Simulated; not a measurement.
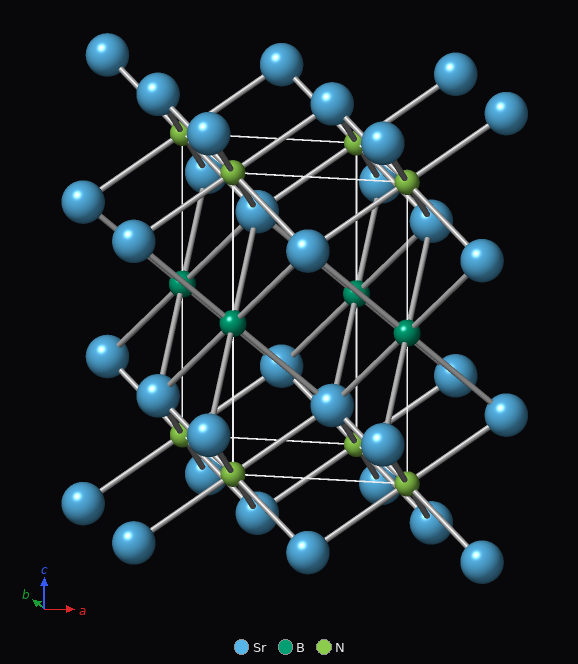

View slightly off an axis, drawn as a ball-and-stick model. Lines trace the edges of the conventional unit cell. Atoms of adjacent cells appear where they bond to atoms in the box. Cell: a = 3.88 Å, b = 3.88 Å, c = 6.71 Å, α = 90.00°, β = 90.00°, γ = 120.00°.

Starting structure: a structure type filled with these elements by a generator (whether the compound takes this form wasn't checked). Earlier steps of the study may have refined or changed the cell and positions. An electronic-structure calculation with the program was run on it.

### Describe the crystal.

Its composition is Sr2BN. The symmetry is that of P-3m1 (No. 164), on a primitive hexagonal lattice. The cell has 4 atoms, namely 2 Sr, 1 B, 1 N. About every Sr there are three B and three N in a distorted trigonal prismatic arrangement (about 3.0 Å to B, 2.6 Å to N). The neighbours of B are six Sr in a distorted octahedral arrangement at about 3.0 Å. The coordination shell of N holds six Sr in a distorted octahedral arrangement at about 2.6 Å. The bonds build a three-dimensional framework.

Calculation details: unnamed code, DFT PBE, scalar-relativistic, plane waves, PAW; 420 eV cutoff, the zone sampled with 12×12×8 points, Gaussian smearing of 0.1 eV, no spin polarisation.

### How large a gap does the method give, if there is one?

A metal: bands cross the Fermi level.

### What net charge does each kind of atom have (Bader)?

Sr +1.32 e; B -0.95 e; N -1.69 e.

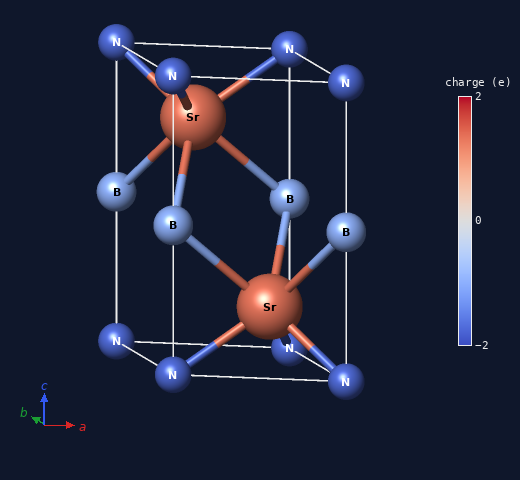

The atoms coloured by those charges. The run's cell of 4 atoms is drawn.

### Do the forces and the stress vanish for this geometry?

Yes. All forces vanish to within 0.01 eV/Å. The pressure is 0.0 GPa, close to zero.

Cost: the PBE single point behind this (4 atoms in its input) took 50 s of wall time on one thread of Arm Neoverse V2, with a peak memory of 0.56 GiB. Launch command: `dft run input.yaml --threads 1 --pin off --max-ram 2048MiB --backend cpu --events-out ev --progress --plain --runs-dir out`. The host was shared, and the program was a development build.
